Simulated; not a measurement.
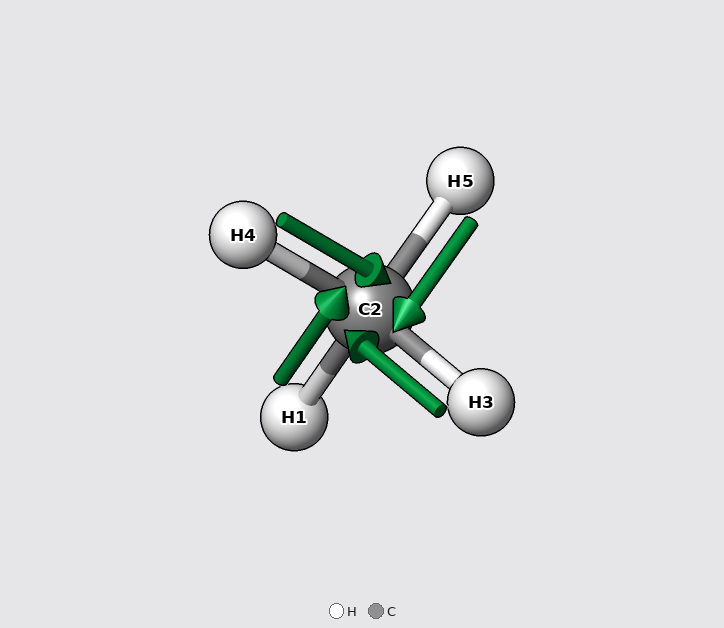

The arrows show one normal mode. Harmonic vibrations computed with RKS PBE0-D4/def2-TZVP at a stationary point of the same level.

Question: What kind of motion is it?

Answer: Mostly in-phase stretching of 4 C–H bonds.

Question: Estimate its harmonic wavenumber.

Answer: 3047 cm⁻¹; it is mode 6 of 9 counted from the lowest.

Timing: the PBE0-D4/def2-TZVP vibrational analysis behind this (5 atoms in its input) took 3.9 s of wall time on 2 threads of Arm Neoverse V1. The host was shared, so the time is rough. The program was a development build.
